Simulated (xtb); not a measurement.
# Single-point calculation, with input and output: C6H13In

- system: C6H13In (InEt2(vinyl)), SMILES C=[CH][In]([CH2]C)[CH2]C
- method: GFN2-xTB (xtb 6.7.1)

The geometry comes from this level: GFN2-xTB.

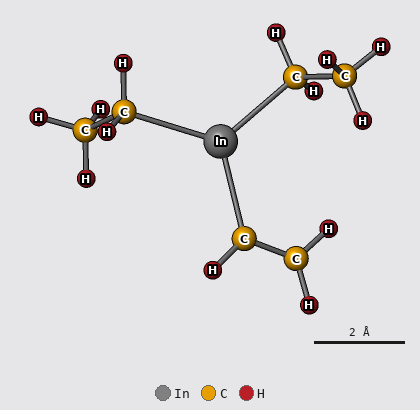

**Figure 1.** The structure (ball-and-stick view, seen at a tilt). Sticks mark near contacts. Bond lengths as drawn: C–C 1.32 to 1.53 Å, C–H 1.08 to 1.09 Å and C–In 2.25 to 2.29 Å.

Input file (mol.xyz)
```
20

In    -0.19259000     0.09996000     0.09546000
C      2.08101000    -0.08036000     0.09547000
C      2.58412000    -0.83240000     1.32206000
H      2.50618000     0.92697000     0.06372000
H      2.38869000    -0.59989000    -0.81613000
H      3.66918000    -0.95802000     1.28569000
H      2.33734000    -0.29156000     2.23752000
H      2.13097000    -1.82323000     1.38316000
C     -1.28732000     2.10782000     0.13037000
C     -1.86936000     2.42444000    -1.24326000
H     -0.58019000     2.88597000     0.43140000
H     -2.08602000     2.07305000     0.87666000
H     -2.41140000     3.37332000    -1.23013000
H     -1.07865000     2.49738000    -1.99294000
H     -2.56380000     1.64337000    -1.55948000
C     -1.37560000    -1.80468000    -0.02136000
C     -0.77985000    -2.94843000    -0.31509000
H     -2.44968000    -1.79986000     0.15240000
H      0.28675000    -3.00087000    -0.50066000
H     -1.30976000    -3.89299000    -0.39483000
```

File input.inp
```
$scc
   maxiterations=40
$end
```

Machine: 1 thread of Intel Xeon @ 2.70GHz, 189 GiB of memory available, shared host.

Command:
```bash
xtb mol.xyz --input input.inp --gfn 2 -P 1 | tee mol.out
```

What the program printed
```
* xtb version 6.7.1
   ID    Z sym.   atoms
    1   49 In     1
    2    6 C      2, 3, 9, 10, 16, 17
    3    1 H      4-8, 11-15, 18-20

           -------------------------------------------------
          |                Calculation Setup                |
           -------------------------------------------------

          program call               : xtb mol.xyz --input input.inp --gfn 2 -P 1
          coordinate file            : mol.xyz
          omp threads                :                     1

           -------------------------------------------------
          |                 G F N 2 - x T B                 |
           -------------------------------------------------

      * Hamiltonian:
        H0-scaling (s, p, d)           1.850000    2.230000    2.230000
        zeta-weighting                 0.500000
      * Dispersion:
        s8                             2.700000
        a1                             0.520000
        a2                             5.000000
        s9                             5.000000
      * Repulsion:
        kExp                           1.500000    1.000000
        rExp                           1.000000
      * Coulomb:
        alpha                          2.000000
        third order                    shell-resolved
        anisotropic                    true
        a3                             3.000000
        a5                             4.000000
        cn-shift                       1.200000
        cn-exp                         4.000000
        max-rad                        5.000000

          ...................................................
          :                      SETUP                      :
          :.................................................:
          :  # basis functions                  47          :
          :  # atomic orbitals                  46          :
          :  # shells                           28          :
          :  # electrons                        40          :
          :  max. iterations                    40          :
          :  Hamiltonian                  GFN2-xTB          :
          :  restarted?                      false          :
          :  GBSA solvation                  false          :
          :  PC potential                    false          :
          :  electronic temp.          300.0000000     K    :
          :  accuracy                    1.0000000          :
          :  -> integral cutoff          0.2500000E+02      :
          :  -> integral neglect         0.1000000E-07      :
          :  -> SCF convergence          0.1000000E-05 Eh   :
          :  -> wf. convergence          0.1000000E-03 e    :
          :  Broyden damping             0.4000000          :
          :  net charge                          0          :
          :  unpaired electrons                  0          :
          ...................................................

 iter      E             dE          RMSdq      gap      omega  full diag
   1    -20.7903485 -0.207903E+02  0.143E+01    3.06       0.0  T
   2    -20.8713817 -0.810332E-01  0.537E+00    3.25       1.0  T
   3    -20.8596232  0.117585E-01  0.367E+00    3.05       1.0  T
   4    -20.8656213 -0.599812E-02  0.169E+00    3.13       1.0  T
   5    -20.8770148 -0.113934E-01  0.448E-01    3.18       1.0  T
   6    -20.8769578  0.569435E-04  0.188E-01    3.19       1.0  T
   7    -20.8770966 -0.138724E-03  0.109E-01    3.20       1.0  T
   8    -20.8770958  0.729937E-06  0.513E-02    3.20       1.0  T
   9    -20.8771041 -0.830548E-05  0.313E-02    3.20       1.0  T
  10    -20.8771071 -0.300202E-05  0.825E-03    3.20       2.7  T
  11    -20.8771073 -0.132327E-06  0.270E-03    3.20       8.3  T
  12    -20.8771073 -0.146787E-07  0.615E-04    3.20      36.3  T
  13    -20.8771073 -0.669012E-09  0.942E-05    3.20     237.4  T

   *** convergence criteria satisfied after 13 iterations ***

         #    Occupation            Energy/Eh            Energy/eV
      -------------------------------------------------------------
         1        2.0000           -0.5975916             -16.2613
       ...           ...                  ...                  ...
        14        2.0000           -0.4497084             -12.2372
        15        2.0000           -0.4428780             -12.0513
        16        2.0000           -0.4304657             -11.7136
        17        2.0000           -0.4283299             -11.6555
        18        2.0000           -0.4028189             -10.9613
        19        2.0000           -0.3556228              -9.6770
        20        2.0000           -0.3526733              -9.5967 (HOMO)
        21                         -0.2352000              -6.4001 (LUMO)
        22                         -0.2100674              -5.7162
        23                         -0.1341277              -3.6498
        24                         -0.0135503              -0.3687
        25                         -0.0063010              -0.1715
       ...                                ...                  ...
        46                          0.9279672              25.2513
      -------------------------------------------------------------
                  HL-Gap            0.1174733 Eh            3.1966 eV
             Fermi-level           -0.2939367 Eh           -7.9984 eV

 SCC (total)                   0 d,  0 h,  0 min,  0.025 sec
 SCC setup                      ...        0 min,  0.000 sec (  0.992%)
 Dispersion                     ...        0 min,  0.000 sec (  0.854%)
 classical contributions        ...        0 min,  0.000 sec (  0.243%)
 integral evaluation            ...        0 min,  0.004 sec ( 15.719%)
 iterations                     ...        0 min,  0.010 sec ( 41.759%)
 molecular gradient             ...        0 min,  0.009 sec ( 37.511%)
 printout                       ...        0 min,  0.001 sec (  2.789%)

         :::::::::::::::::::::::::::::::::::::::::::::::::::::
         ::                     SUMMARY                     ::
         :::::::::::::::::::::::::::::::::::::::::::::::::::::
         :: total energy             -20.572053851380 Eh    ::
         :: gradient norm              0.000570082296 Eh/a0 ::
         :: HOMO-LUMO gap              3.196610280112 eV    ::
         ::.................................................::
         :: SCC energy               -20.877036628776 Eh    ::
         :: -> isotropic ES            0.010864120379 Eh    ::
         :: -> anisotropic ES          0.005572833185 Eh    ::
         :: -> anisotropic XC          0.013339072934 Eh    ::
         :: -> dispersion             -0.011344248622 Eh    ::
         :: repulsion energy           0.304982777395 Eh    ::
         :: add. restraining           0.000000000000 Eh    ::
         :: total charge               0.000000000000 e     ::
         :::::::::::::::::::::::::::::::::::::::::::::::::::::

           -------------------------------------------------
          |                Property Printout                |
           -------------------------------------------------

    * Orbital Energies and Occupations

         #    Occupation            Energy/Eh            Energy/eV
      -------------------------------------------------------------
         1        2.0000           -0.5975916             -16.2613
       ...           ...                  ...                  ...
         8        2.0000           -0.4905038             -13.3473
         9        2.0000           -0.4896832             -13.3250
        10        2.0000           -0.4825172             -13.1300
        11        2.0000           -0.4785095             -13.0209
        12        2.0000           -0.4674545             -12.7201
        13        2.0000           -0.4510785             -12.2745
        14        2.0000           -0.4497084             -12.2372
        15        2.0000           -0.4428780             -12.0513
        16        2.0000           -0.4304657             -11.7136
        17        2.0000           -0.4283299             -11.6555
        18        2.0000           -0.4028189             -10.9613
        19        2.0000           -0.3556228              -9.6770
        20        2.0000           -0.3526733              -9.5967 (HOMO)
        21                         -0.2352000              -6.4001 (LUMO)
        22                         -0.2100674              -5.7162
        23                         -0.1341277              -3.6498
        24                         -0.0135503              -0.3687
        25                         -0.0063010              -0.1715
        26                          0.0179290               0.4879
        27                          0.0303662               0.8263
        28                          0.1050585               2.8588
        29                          0.1409258               3.8348
        30                          0.1499318               4.0799
        31                          0.1559822               4.2445
       ...                                ...                  ...
        46                          0.9279672              25.2513
      -------------------------------------------------------------
                  HL-Gap            0.1174733 Eh            3.1966 eV
             Fermi-level           -0.2939367 Eh           -7.9984 eV

     #   Z          covCN         q      C6AA      α(0)
     1  49 In       2.603     0.144   277.936    31.582
     2   6 C        3.654    -0.126    23.251     6.924
     3   6 C        3.777    -0.090    22.243     6.719
     4   1 H        0.924     0.035     2.514     2.480
     5   1 H        0.924     0.033     2.551     2.498
     6   1 H        0.924     0.032     2.557     2.501
     7   1 H        0.924     0.031     2.567     2.506
     8   1 H        0.924     0.044     2.391     2.418
     9   6 C        3.651    -0.127    23.284     6.930
    10   6 C        3.780    -0.089    22.220     6.715
    11   1 H        0.924     0.040     2.454     2.450
    12   1 H        0.924     0.037     2.494     2.470
    13   1 H        0.924     0.033     2.540     2.492
    14   1 H        0.924     0.033     2.545     2.495
    15   1 H        0.924     0.040     2.446     2.446
    16   6 C        2.747    -0.115    30.882     9.099
    17   6 C        2.873    -0.070    29.729     8.938
    18   1 H        0.925     0.040     2.454     2.450
    19   1 H        0.925     0.046     2.365     2.405
    20   1 H        0.925     0.028     2.622     2.532

 Mol. C6AA /au·bohr⁶  :       4491.074019
 Mol. C8AA /au·bohr⁸  :     188036.916375
 Mol. α(0) /au        :        109.048661

Wiberg/Mayer (AO) data.
largest (>0.10) Wiberg bond orders for each atom

 ---------------------------------------------------------------------------
     #   Z sym  total        # sym  WBO       # sym  WBO       # sym  WBO
 ---------------------------------------------------------------------------
     1  49 In   2.620 --    16 C    0.701     2 C    0.694     9 C    0.694
     2   6 C    3.953 --     3 C    1.019     5 H    0.946     4 H    0.944
                             1 In   0.694     9 C    0.174    16 C    0.148
     3   6 C    3.997 --     2 C    1.019     6 H    0.976     7 H    0.975
                             8 H    0.970
     4   1 H    0.998 --     2 C    0.944
     5   1 H    0.999 --     2 C    0.946
     6   1 H    0.991 --     3 C    0.976
     7   1 H    0.999 --     3 C    0.975
     8   1 H    0.997 --     3 C    0.970
     9   6 C    3.937 --    10 C    1.017    12 H    0.944    11 H    0.943
                             1 In   0.694     2 C    0.174    16 C    0.149
    10   6 C    3.997 --     9 C    1.017    13 H    0.976    14 H    0.973
                            15 H    0.970
    11   1 H    0.997 --     9 C    0.943
    12   1 H    0.998 --     9 C    0.944
    13   1 H    0.987 --    10 C    0.976
    14   1 H    0.999 --    10 C    0.973
    15   1 H    0.998 --    10 C    0.970
    16   6 C    3.925 --    17 C    1.976    18 H    0.932     1 In   0.701
                             9 C    0.149     2 C    0.148
    17   6 C    3.993 --    16 C    1.976    20 H    0.957    19 H    0.951
    18   1 H    0.998 --    16 C    0.932
    19   1 H    0.995 --    17 C    0.951
    20   1 H    0.986 --    17 C    0.957
 ---------------------------------------------------------------------------

Topologies differ in total number of bonds
Writing topology from bond orders to xtbtopo.mol

molecular dipole:
                 x           y           z       tot (Debye)
 q only:        0.062       0.101       0.003
   full:        0.074       0.098      -0.007       0.313
molecular quadrupole (traceless):
                xx          xy          yy          xz          yz          zz
 q only:       -0.154      -1.262      -0.205       0.502      -0.409       0.358
  q+dip:        1.504      -1.036       2.082      -0.215       0.603      -3.586
   full:       -0.715      -0.676      -1.071      -0.144      -0.014       1.786

           -------------------------------------------------
          | TOTAL ENERGY              -20.572053851380 Eh   |
          | GRADIENT NORM               0.000570082296 Eh/α |
          | HOMO-LUMO GAP               3.196610280112 eV   |
           -------------------------------------------------

------------------------------------------------------------------------
------------------------------------------------------------------------
 total:
 *  cpu-time:     0 d,  0 h,  0 min,  0.047 sec
 * ratio c/w:     0.972 speedup
 SCF:
 *  cpu-time:     0 d,  0 h,  0 min,  0.024 sec
 * ratio c/w:     0.970 speedup
```

Standard error
```
normal termination of xtb
```

Results in brief

| quantity | value |
| --- | --- |
| outcome | converged |
| electrons treated | 40 |
| total energy | −20.572054 hartree |
| dispersion energy | −0.011344 hartree |
| basis functions | 47 |
| HOMO | −9.60 eV |
| LUMO | −6.40 eV |
| dipole moment | 0.31 D |
| peak memory | 0.071 GiB |

Settings noted for this run: method = gfn2-xtb; task = energy; x = {"max_iter": 40}.
